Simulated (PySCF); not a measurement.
## Electronic structure of C6H15AlO in real space

```yaml
atoms:
  - { symbol: Al, position_ang: [0.6754, 1.3096, 0.8139] }
  - { symbol: C, position_ang: [2.5224, 0.6833, 0.9862] }
  - { symbol: H, position_ang: [3.1191, 1.3247, 1.6546] }
  - { symbol: H, position_ang: [3.0275, 0.6734, 0.0048] }
  - { symbol: H, position_ang: [2.5740, -0.3479, 1.3739] }
  - { symbol: C, position_ang: [0.0369, 3.0408, 1.4456] }
  - { symbol: H, position_ang: [-0.8710, 2.9286, 2.0614] }
  - { symbol: H, position_ang: [-0.2440, 3.6840, 0.5940] }
  - { symbol: H, position_ang: [0.7868, 3.5862, 2.0401] }
  - { symbol: O, position_ang: [-0.5129, 0.3476, 0.0595] }
  - { symbol: C, position_ang: [-0.7573, -0.8661, -0.5985] }
  - { symbol: C, position_ang: [0.5078, -1.3582, -1.3020] }
  - { symbol: C, position_ang: [-1.2179, -1.8908, 0.4374] }
  - { symbol: C, position_ang: [-1.8628, -0.6165, -1.6229] }
  - { symbol: H, position_ang: [0.3243, -2.2971, -1.8460] }
  - { symbol: H, position_ang: [0.8572, -0.6067, -2.0277] }
  - { symbol: H, position_ang: [1.3152, -1.5374, -0.5754] }
  - { symbol: H, position_ang: [-0.4258, -2.0623, 1.1833] }
  - { symbol: H, position_ang: [-1.4649, -2.8566, -0.0295] }
  - { symbol: H, position_ang: [-2.1094, -1.5175, 0.9631] }
  - { symbol: H, position_ang: [-1.5358, 0.1409, -2.3512] }
  - { symbol: H, position_ang: [-2.7630, -0.2362, -1.1180] }
  - { symbol: H, position_ang: [-2.1245, -1.5360, -2.1685] }
```

Geometry: PBE0-D3(BJ)/def2-SVP.

Computed with PBE0/pcSseg-1 Al:pcSseg-2, SCF density, gas phase, non-relativistic in PySCF 2.14.0.

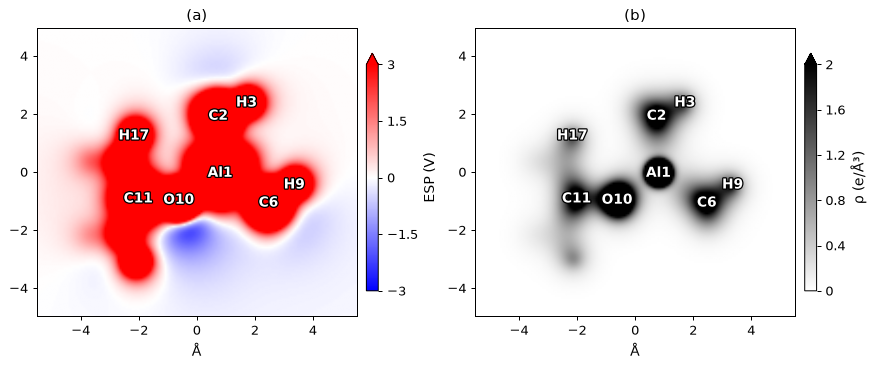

Figure 1. (a) molecular electrostatic potential; (b) electron density on the plane of atoms C2, Al1 and O10.

Question: What do the fields say about this system?

Answer:
- Atoms in the plane: Al, C, H and O.
- C–O (1.40 Å): ρ is about 2.1 e/Å³ halfway, with its minimum of 1.8 e/Å³ about 0.5 Å from C.
- Al–O (1.70 Å): ρ at the midpoint is about 0.86 e/Å³.
- C–Al (1.95 Å): ρ at the midpoint is about 0.75 e/Å³.
- C–H (1.10 Å): ρ is about 1.9 e/Å³ halfway.
- In this plane, outside the dense part of the molecule, the potential is most negative (−2.1 V) near O10.

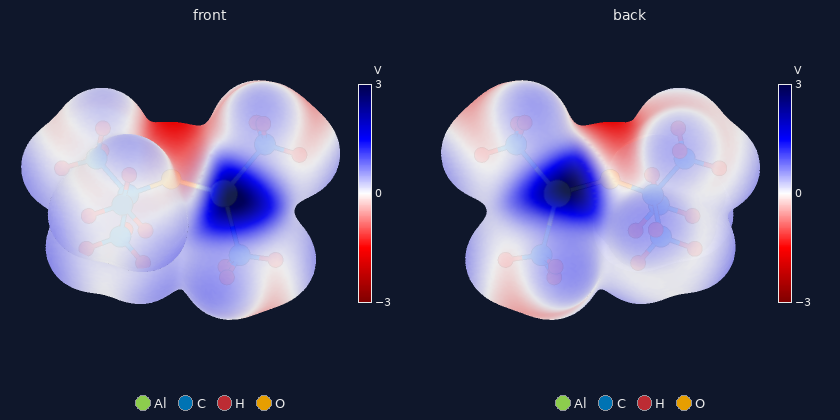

Figure 2. The molecular electrostatic potential painted on the density surface at 0.002 e/bohr³, seen from the front and from behind; red is negative and blue positive.

Question: Which sites attract a positive test charge, and which a negative one?

Answer: A positive charge is drawn to the negative regions and a negative charge to the positive ones. The most negative region (about −1.4 V) lies over O10, the most positive (about +2.8 V) over Al1. O10 is a likely acceptor of a hydrogen bond.

Time and hardware: the PBE0/pcSseg-1 Al:pcSseg-2 NMR shielding run behind this (23 atoms in its input) took 44 s of wall time on 2 threads of Intel Xeon Platinum 8375C, with a peak memory of 2 GiB. The host was shared, so the time is rough.
